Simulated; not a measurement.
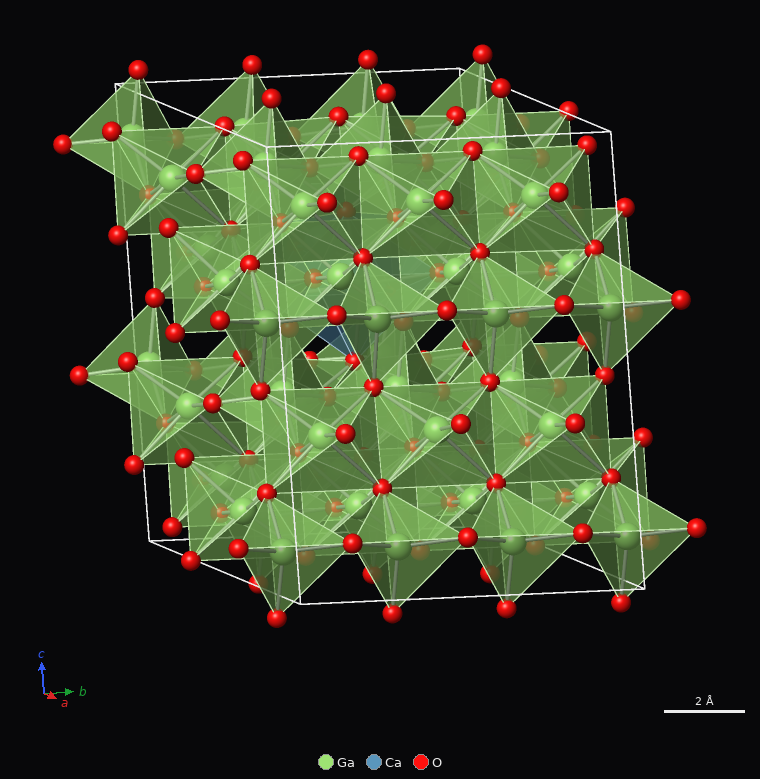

**Figure 1.** The input geometry (polyhedral view of the cell of the calculation, seen slightly off an axis; polyhedra are completed across the faces of the cell). An atom can appear more than once, as a periodic image.

**Run report: Ga$_{46}$Ca$_{2}$O$_{72}$, single-point calculation (part 1 of 2)**

Ga$_{46}$Ca$_{2}$O$_{72}$ (defect cell, 120 atoms in the cell), computed with DFT, HSE06, PAW, plane waves (unnamed code).

The input:
```yaml
crystal:
  lattice:
    - [12.277475, 0.000000, 0.000875]
    - [0.000000, 9.141769, 0.000000]
    - [-2.757181, 0.000000, 11.289146]
  atoms:
    - { symbol: Ga, position: [0.413165, 0.165974, 0.103809] }
    - { symbol: Ga, position: [0.410972, 0.163185, 0.602950] }
    - { symbol: Ga, position: [0.416330, 0.499779, 0.106314] }
    - { symbol: Ga, position: [0.413073, 0.833615, 0.103907] }
    - { symbol: Ga, position: [0.411186, 0.836780, 0.603293] }
    - { symbol: Ga, position: [0.158169, 0.165247, 0.155654] }
    - { symbol: Ga, position: [0.159925, 0.164821, 0.657239] }
    - { symbol: Ga, position: [0.159782, 0.499786, 0.153797] }
    - { symbol: Ga, position: [0.158135, 0.834069, 0.155613] }
    - { symbol: Ga, position: [0.159962, 0.834622, 0.657371] }
    - { symbol: Ga, position: [0.089860, 0.999574, 0.397155] }
    - { symbol: Ga, position: [0.090279, 0.999831, 0.895652] }
    - { symbol: Ga, position: [0.093748, 0.329429, 0.395062] }
    - { symbol: Ga, position: [0.086835, 0.329427, 0.896757] }
    - { symbol: Ga, position: [0.093775, 0.669715, 0.395214] }
    - { symbol: Ga, position: [0.087027, 0.669890, 0.897090] }
    - { symbol: Ga, position: [0.908937, 0.999784, 0.102200] }
    - { symbol: Ga, position: [0.910717, 0.999851, 0.602500] }
    - { symbol: Ga, position: [0.910976, 0.333343, 0.102395] }
    - { symbol: Ga, position: [0.897474, 0.328043, 0.598599] }
    - { symbol: Ga, position: [0.911019, 0.666387, 0.102356] }
    - { symbol: Ga, position: [0.897477, 0.671479, 0.598764] }
    - { symbol: Ga, position: [0.660145, 0.999652, 0.156997] }
    - { symbol: Ga, position: [0.661286, 0.999740, 0.657069] }
    - { symbol: Ga, position: [0.661574, 0.333001, 0.157568] }
    - { symbol: Ga, position: [0.659863, 0.330571, 0.658779] }
    - { symbol: Ga, position: [0.661550, 0.666438, 0.157481] }
    - { symbol: Ga, position: [0.659928, 0.669008, 0.658961] }
    - { symbol: Ga, position: [0.342764, 0.999441, 0.342837] }
    - { symbol: Ga, position: [0.342244, 0.999718, 0.840577] }
    - { symbol: Ga, position: [0.340279, 0.331015, 0.335966] }
    - { symbol: Ga, position: [0.337836, 0.332819, 0.849420] }
    - { symbol: Ga, position: [0.340303, 0.668246, 0.336259] }
    - { symbol: Ga, position: [0.338104, 0.666793, 0.849650] }
    - { symbol: Ga, position: [0.592436, 0.166814, 0.398303] }
    - { symbol: Ga, position: [0.591101, 0.165946, 0.897357] }
    - { symbol: Ga, position: [0.593557, 0.499697, 0.398687] }
    - { symbol: Ga, position: [0.589534, 0.499694, 0.897195] }
    - { symbol: Ga, position: [0.592401, 0.832463, 0.398326] }
    - { symbol: Ga, position: [0.591237, 0.833605, 0.897671] }
    - { symbol: Ga, position: [0.841156, 0.165284, 0.341223] }
    - { symbol: Ga, position: [0.839833, 0.165024, 0.844194] }
    - { symbol: Ga, position: [0.843896, 0.499702, 0.343011] }
    - { symbol: Ga, position: [0.840479, 0.499799, 0.842583] }
    - { symbol: Ga, position: [0.841209, 0.834076, 0.341274] }
    - { symbol: Ga, position: [0.839670, 0.834582, 0.844248] }
    - { symbol: Ca, position: [0.396062, 0.500635, 0.599048] }
    - { symbol: Ca, position: [0.148514, 0.499467, 0.656781] }
    - { symbol: O, position: [0.338867, 0.166208, 0.443839] }
    - { symbol: O, position: [0.338452, 0.163351, 0.948070] }
    - { symbol: O, position: [0.316409, 0.499449, 0.419988] }
    - { symbol: O, position: [0.329529, 0.499586, 0.956842] }
    - { symbol: O, position: [0.338999, 0.832944, 0.444235] }
    - { symbol: O, position: [0.338752, 0.836170, 0.948065] }
    - { symbol: O, position: [0.327891, 0.165661, 0.217255] }
    - { symbol: O, position: [0.329163, 0.163354, 0.719423] }
    - { symbol: O, position: [0.326464, 0.499721, 0.212277] }
    - { symbol: O, position: [0.330873, 0.499941, 0.749562] }
    - { symbol: O, position: [0.327812, 0.833632, 0.217285] }
    - { symbol: O, position: [0.329228, 0.836099, 0.719611] }
    - { symbol: O, position: [0.002358, 0.165833, 0.367577] }
    - { symbol: O, position: [0.000252, 0.163340, 0.872873] }
    - { symbol: O, position: [0.008327, 0.499595, 0.378630] }
    - { symbol: O, position: [0.003591, 0.499753, 0.868034] }
    - { symbol: O, position: [0.002421, 0.833268, 0.367889] }
    - { symbol: O, position: [0.000307, 0.836086, 0.872838] }
    - { symbol: O, position: [0.165180, 0.999727, 0.053322] }
    - { symbol: O, position: [0.162668, 0.999586, 0.554174] }
    - { symbol: O, position: [0.163181, 0.331474, 0.052654] }
    - { symbol: O, position: [0.177366, 0.313354, 0.546093] }
    - { symbol: O, position: [0.163290, 0.667937, 0.052792] }
    - { symbol: O, position: [0.177477, 0.685960, 0.546256] }
    - { symbol: O, position: [0.835993, 0.999656, 0.444730] }
    - { symbol: O, position: [0.831890, 0.999862, 0.946889] }
    - { symbol: O, position: [0.829584, 0.330733, 0.440190] }
    - { symbol: O, position: [0.835609, 0.333963, 0.946148] }
    - { symbol: O, position: [0.829649, 0.668635, 0.440331] }
    - { symbol: O, position: [0.835568, 0.665620, 0.946133] }
    - { symbol: O, position: [0.174278, 0.999616, 0.281362] }
    - { symbol: O, position: [0.173043, 0.999763, 0.780776] }
    - { symbol: O, position: [0.170500, 0.328970, 0.274127] }
    - { symbol: O, position: [0.173794, 0.310552, 0.789210] }
    - { symbol: O, position: [0.170696, 0.670478, 0.274498] }
    - { symbol: O, position: [0.173867, 0.689008, 0.789387] }
    - { symbol: O, position: [0.826731, 0.999833, 0.218110] }
    - { symbol: O, position: [0.828125, 0.999724, 0.718985] }
    - { symbol: O, position: [0.828476, 0.334285, 0.218150] }
    - { symbol: O, position: [0.823984, 0.329738, 0.721535] }
    - { symbol: O, position: [0.828513, 0.665006, 0.218181] }
    - { symbol: O, position: [0.823984, 0.669672, 0.721673] }
    - { symbol: O, position: [0.499284, 0.999846, 0.130200] }
    - { symbol: O, position: [0.500110, 0.000051, 0.625355] }
    - { symbol: O, position: [0.500201, 0.331793, 0.131210] }
    - { symbol: O, position: [0.505448, 0.317840, 0.633252] }
    - { symbol: O, position: [0.500157, 0.667768, 0.131070] }
    - { symbol: O, position: [0.505734, 0.682347, 0.633821] }
    - { symbol: O, position: [0.505769, 0.999614, 0.371232] }
    - { symbol: O, position: [0.504808, 0.999748, 0.872761] }
    - { symbol: O, position: [0.504751, 0.333949, 0.374281] }
    - { symbol: O, position: [0.503589, 0.331993, 0.875459] }
    - { symbol: O, position: [0.504719, 0.665342, 0.374188] }
    - { symbol: O, position: [0.503782, 0.667458, 0.875629] }
    - { symbol: O, position: [0.667100, 0.166436, 0.054464] }
    - { symbol: O, position: [0.672702, 0.165180, 0.553688] }
    - { symbol: O, position: [0.665394, 0.499648, 0.054358] }
    - { symbol: O, position: [0.667404, 0.499807, 0.556230] }
    - { symbol: O, position: [0.667071, 0.832983, 0.054728] }
    - { symbol: O, position: [0.672682, 0.834300, 0.553689] }
    - { symbol: O, position: [0.673599, 0.165863, 0.280337] }
    - { symbol: O, position: [0.674980, 0.162600, 0.783441] }
    - { symbol: O, position: [0.674342, 0.499798, 0.280872] }
    - { symbol: O, position: [0.673132, 0.499677, 0.782857] }
    - { symbol: O, position: [0.673711, 0.833687, 0.280447] }
    - { symbol: O, position: [0.675029, 0.837187, 0.783588] }
    - { symbol: O, position: [0.995905, 0.165454, 0.126777] }
    - { symbol: O, position: [0.994191, 0.169440, 0.625558] }
    - { symbol: O, position: [0.997524, 0.499834, 0.128962] }
    - { symbol: O, position: [0.970655, 0.499772, 0.621644] }
    - { symbol: O, position: [0.995875, 0.834272, 0.126654] }
    - { symbol: O, position: [0.994128, 0.830220, 0.625822] }
  symmetry: { detect: false }
kpoints:
  mp_grid: { grid: [1, 1, 1], shift: [0.25, 0.25, 0.25] }
hamiltonian:
  xc: hse06
scf:
  occupations: { method: fermi_dirac, width: 0.01 }
output:
  forces: true
  eigenvalues: true
  populations: true
  eigenstates: { kpoints: [[0.25, 0.25, 0.25]], e_range: [-6.0, 6.0], localisation: true }
```

Run on 1 × NVIDIA H100 80GB HBM3, 4 threads of AMD EPYC, 65 GiB of memory available, shared host.

Command:
```bash
dft run in.yaml --threads 4 --pin off --max-ram 61750MiB --runs-dir r --events-out ev --progress --plain --backend cuda --devices 0, --max-vram 37GiB
```

The program's output:
```
Pseudopotentials: kind: paw
Functional definition: HSE06
  parameter a = 0.25
  parameter omega = 0.11/bohr
  exchange = pbe_x - a*pbe_x_sr(omega) + a*exact_x_sr(omega)
  correlation = pbe_c
Crystal: 120 atoms, lattice volume = 1267.091 Å³
Basis set: ecut = 420 eV, 24771 PW (Γ), exchange–correlation on 180×128×160 points (8 copies of the dense FFT grid, shifted against one another)
Bands: 645, of which v1, the nominal top of the filled ones, is band 525 counted from 1 (524 counted from 0)
Symmetry: 1 space group operations
k-points: 1
Non-local potential: Ga, projectors of the file, l = 0: 2, l = 1: 2, l = 2: 3, l = 3: 1
Non-local potential: Ca, projectors of the file, l = 0: 3, l = 1: 2, l = 2: 2
Non-local potential: O, projectors of the file, l = 0: 2, l = 1: 2, l = 2: 1
PAW form: soft (Blöchl's): semilocal exchange-correlation on the pseudo side does not see the compensation charge
PAW frozen core: Ga, regenerated for the run's functional, and the local potential with it (the file was generated under x = pbe(κ = 0.804, μ = 0.2195149727645171), c = pbe(β = 0.06672455060314922))
PAW frozen core: Ca, regenerated for the run's functional, and the local potential with it (the file was generated under x = pbe(κ = 0.804, μ = 0.2195149727645171), c = pbe(β = 0.06672455060314922))
PAW frozen core: O, regenerated for the run's functional, and the local potential with it (the file was generated under x = pbe(κ = 0.804, μ = 0.2195149727645171), c = pbe(β = 0.06672455060314922))
PAW one-centre angular grid: Ga, 590 points (default); XC on 64 Gauss nodes
PAW one-centre angular grid: Ca, 110 points (default); XC on 64 Gauss nodes
PAW one-centre angular grid: O, 110 points (default); XC on 96 Gauss nodes
Initial density: superposition of atomic densities (neutral atoms: chi_scale 0, normalization atom), corrected by the library's trained network
Initial wavefunctions: pseudopotential atomic-orbital guess
Functional: x = pbe(κ = 0.804, μ = 0.2195149727645171), c = pbe(β = 0.06672455060314922), warm-up for x = pbe(κ = 0.804, μ = 0.2195149727645171) + 0.25 (exact − pbe) at short range (hse, ω = 0.20786987370883472 Å⁻¹), c = pbe(β = 0.06672455060314922); HSE06 as pw.x's `hse` composes it (authors' and Libxc's form: `xc: wpbeh`)
SCF iter   1: F=—  HF=-218546.664756 eV  |F-HF|=—  |Δ(HF+E_count)|=         —  Δρ=1.50e-2  dr2=5.50e0  ethr=1.77e-3  ⟨swp⟩=15.0  Hψ=3462  notcnv=0
preconditioner: auto → none  [insulator: Δε(μ)=0.082 eV  Ē_g=17.654 eV  σ=0.010 eV  W_gap=0.97  n_scr=386 (ndim 8)  ℏωp=33.7 eV  f_vac=0.015  D(μ)=6.50/eV (n_scr^D=22)]
SCF iter   2: F=—  HF=-218551.491200 eV  |F-HF|=—  |Δ(HF+E_count)|=    4.83e0  Δρ=3.07e-2  dr2=2.40e1  ethr=5.23e-4  ⟨swp⟩=10.0  Hψ=1939  notcnv=0  defer=1  recentre
SCF iter   3: F=—  HF=-218546.840173 eV  |F-HF|=—  |Δ(HF+E_count)|=    4.65e0  Δρ=1.77e-2  dr2=6.16e0  ethr=5.23e-4  ⟨swp⟩=7.0  Hψ=1799  notcnv=0  defer=30
SCF iter   4: F=—  HF=-218546.655198 eV  |F-HF|=—  |Δ(HF+E_count)|=   1.85e-1  Δρ=1.34e-2  dr2=3.75e0  ethr=5.23e-4  ⟨swp⟩=6.0  Hψ=1329  notcnv=0  defer=5
SCF iter   5: F=—  HF=-218546.507439 eV  |F-HF|=—  |Δ(HF+E_count)|=   1.48e-1  Δρ=1.31e-2  dr2=3.46e0  ethr=3.57e-4  ⟨swp⟩=20.0  Hψ=1359  notcnv=0  defer=1
SCF iter   6: F=—  HF=-218546.533242 eV  |F-HF|=—  |Δ(HF+E_count)|=   2.58e-2  Δρ=2.25e-2  dr2=1.01e1  ethr=3.29e-4  ⟨swp⟩=8.0  Hψ=1401  notcnv=0  defer=1  recentre
SCF iter   7: F=—  HF=-218546.262292 eV  |F-HF|=—  |Δ(HF+E_count)|=   2.71e-1  Δρ=5.18e-3  dr2=5.02e-1  ethr=3.29e-4  ⟨swp⟩=5.0  Hψ=1320  notcnv=0
SCF iter   8: F=—  HF=-218546.243228 eV  |F-HF|=—  |Δ(HF+E_count)|=   1.91e-2  Δρ=3.48e-3  dr2=1.92e-1  ethr=4.78e-5  ⟨swp⟩=12.0  Hψ=1425  notcnv=0  defer=3
SCF iter   9: F=—  HF=-218546.240502 eV  |F-HF|=—  |Δ(HF+E_count)|=   2.73e-3  Δρ=3.28e-3  dr2=1.94e-1  ethr=1.83e-5  ⟨swp⟩=9.0  Hψ=1414  notcnv=0  defer=4
SCF iter  10: F=—  HF=-218546.234507 eV  |F-HF|=—  |Δ(HF+E_count)|=   6.00e-3  Δρ=2.30e-3  dr2=9.16e-2  ethr=1.83e-5  ⟨swp⟩=8.0  Hψ=1381  notcnv=0  defer=2
SCF iter  11: F=—  HF=-218546.238390 eV  |F-HF|=—  |Δ(HF+E_count)|=   3.88e-3  Δρ=3.95e-3  dr2=3.52e-1  ethr=8.72e-6  ⟨swp⟩=7.0  Hψ=1397  notcnv=0  defer=4  recentre
SCF iter  12: F=—  HF=-218546.232306 eV  |F-HF|=—  |Δ(HF+E_count)|=   6.08e-3  Δρ=1.68e-3  dr2=5.50e-2  ethr=8.72e-6  ⟨swp⟩=6.0  Hψ=1316  notcnv=0  defer=3
SCF iter  13: F=—  HF=-218546.231983 eV  |F-HF|=—  |Δ(HF+E_count)|=   3.24e-4  Δρ=1.74e-3  dr2=6.00e-2  ethr=5.23e-6  ⟨swp⟩=6.0  Hψ=1300  notcnv=0  defer=2
iter 14 solved again at ethr=5.20e-7 eV; its pass at ethr=5.23e-6 eV (dr2=5.46e-3 eV) is discarded
SCF iter  14: F=—  HF=-218546.230250 eV  |F-HF|=—  |Δ(HF+E_count)|=   1.73e-3  Δρ=4.93e-4  dr2=5.53e-3  ethr=5.20e-7  ⟨swp⟩=6.0  Hψ=2604  notcnv=0  defer=23
SCF iter  15: F=—  HF=-218546.230129 eV  |F-HF|=—  |Δ(HF+E_count)|=   1.21e-4  Δρ=2.55e-4  dr2=1.13e-3  ethr=5.20e-7  ⟨swp⟩=6.0  Hψ=1237  notcnv=0  defer=5
SCF iter  16: F=—  HF=-218546.230128 eV  |F-HF|=—  |Δ(HF+E_count)|=   7.16e-7  Δρ=1.50e-4  dr2=2.08e-4  ethr=1.08e-7  ⟨swp⟩=6.0  Hψ=1201  notcnv=0  defer=4
SCF iter  17: F=—  HF=-218546.230127 eV  |F-HF|=—  |Δ(HF+E_count)|=   1.22e-6  Δρ=9.95e-5  dr2=8.74e-5  ethr=1.98e-8  ⟨swp⟩=4.0  Hψ=1183  notcnv=0  defer=4
SCF iter  18: F=—  HF=-218546.230134 eV  |F-HF|=—  |Δ(HF+E_count)|=   7.27e-6  Δρ=7.04e-5  dr2=7.79e-5  ethr=8.32e-9  ⟨swp⟩=5.0  Hψ=1199  notcnv=0  defer=4
SCF iter  19: F=—  HF=-218546.230134 eV  |F-HF|=—  |Δ(HF+E_count)|=   2.74e-7  Δρ=3.13e-5  dr2=9.51e-6  ethr=7.41e-9  ⟨swp⟩=4.0  Hψ=1183  notcnv=0  defer=4
Initial density: handed on by an earlier stage of this run
Initial wavefunctions: those handed on with the density
Functional: x = pbe(κ = 0.804, μ = 0.2195149727645171) + 0.25 (exact − pbe) at short range (hse, ω = 0.20786987370883472 Å⁻¹), c = pbe(β = 0.06672455060314922); HSE06 as pw.x's `hse` composes it (authors' and Libxc's form: `xc: wpbeh`)
Exchange kernel: α = 0.2500, screened, ω = 0.2079 Å⁻¹, Wigner–Seitz truncation, v(0) = 933.6436 eV·Å³, q-mesh 1×1×1, nearest image of the exchange supercell L = 9.14 Å, pair-density grid 60×45×54, without the augmentation charges, whose exchange is taken in its separable form (sized by the pseudopotential files, 80×64×80 at the most), smooth part of the exchange summed in real space on grids 66×42
Frozen-core exchange: fock
preconditioner: auto → none  [insulator: Δε(μ)=0.201 eV  Ē_g=20.822 eV  σ=0.010 eV  W_gap=1.00  n_scr=386 (ndim 8)  ℏωp=33.7 eV  f_vac=0.014  D(μ)=0.02/eV (n_scr^D=0)]
hybrid outer 1: dexx = +4.651e-1 eV, tail = 2.70e-1 eV
preconditioner: auto → none  [insulator: Δε(μ)=0.235 eV  Ē_g=20.718 eV  σ=0.010 eV  W_gap=1.00  n_scr=386 (ndim 8)  ℏωp=33.7 eV  f_vac=0.019  D(μ)=0.00/eV (n_scr^D=0)]
hybrid outer 2: dexx = +6.895e-3 eV, tail = 6.89e-3 eV, Δε = 5.16e-2 eV (about 1.44e-2 eV left of the loop's levels), ΔF = 7.08e-2 eV/Å (tail 8.68e-2)
preconditioner: auto → none  [insulator: Δε(μ)=0.231 eV  Ē_g=20.709 eV  σ=0.010 eV  W_gap=1.00  n_scr=386 (ndim 8)  ℏωp=33.7 eV  f_vac=0.019  D(μ)=0.00/eV (n_scr^D=0)]
hybrid outer 3: dexx = +1.457e-3 eV, tail = 8.46e-4 eV, Δε = 2.59e-2 eV (about 8.23e-3 eV left of the loop's levels), ΔF = 6.31e-2 eV/Å (tail 7.36e-2)
preconditioner: auto → none  [insulator: Δε(μ)=0.228 eV  Ē_g=20.706 eV  σ=0.010 eV  W_gap=1.00  n_scr=386 (ndim 8)  ℏωp=33.7 eV  f_vac=0.019  D(μ)=0.00/eV (n_scr^D=0)]
Mixer restart at iter 12: flushing history
SCF iter  24: F=—  HF=-218561.473772 eV  |F-HF|=—  |Δ(HF+E_count)|=  6.98e-10  Δρ=8.42e-7  dr2=2.10e-8  ethr=4.64e-12 (applied; sched 1.00e-12)  ⟨swp⟩=10.0  Hψ=1204  notcnv=0
SCF iter  25: F=—  HF=-218561.473772 eV  |F-HF|=—  |Δ(HF+E_count)|=   2.59e-9  Δρ=3.39e-7  dr2=2.67e-9  ethr=4.64e-12 (applied; sched 1.00e-12)  ⟨swp⟩=3.0  Hψ=1174  notcnv=0
SCF iter  26: F=-218561.473772 eV  HF=-218561.473772 eV  |F-HF|=1.75e-10  |Δ(HF+E_count)|=  3.78e-10  Δρ=1.34e-7  dr2=2.63e-10  ethr=4.68e-12 (applied; sched 1.00e-12)  ⟨swp⟩=10.0  Hψ=1179  notcnv=0
SCF 5 converged in 26 iterations: F = -218561.473772 eV  dr2 = 2.63e-10
  Residual-converged pass: ⟨swp⟩=3.0  Hψ=1374  notcnv=0  max |occ|·‖R‖ = 1.8e-7 eV (tolerance 2.7e-7 eV)  dr2=2.62e-10  dr2_onsite=8.76e-12  max |Δocc| = 2.7e-14
  greatest PAW one-centre occupation: 0.998 electrons in one spin orbital (limit 2), on the Ga atom at site 45 (counted from 0), in its partial waves of l = 2
hybrid outer 4: dexx = +1.153e-4 eV, tail = 4.05e-6 eV, Δε = 2.99e-3 eV (about 7.72e-4 eV left of the loop's levels), ΔF = 6.59e-3 eV/Å (tail 1.70e-3)
```

Run time: the HSE06 single point behind this (120 atoms in its input) took 2.7 min (wall time) on one NVIDIA H100 GPU, with 4 threads of AMD EPYC 7R13. The machine was shared, so the time is rough. The unnamed code was a development build.
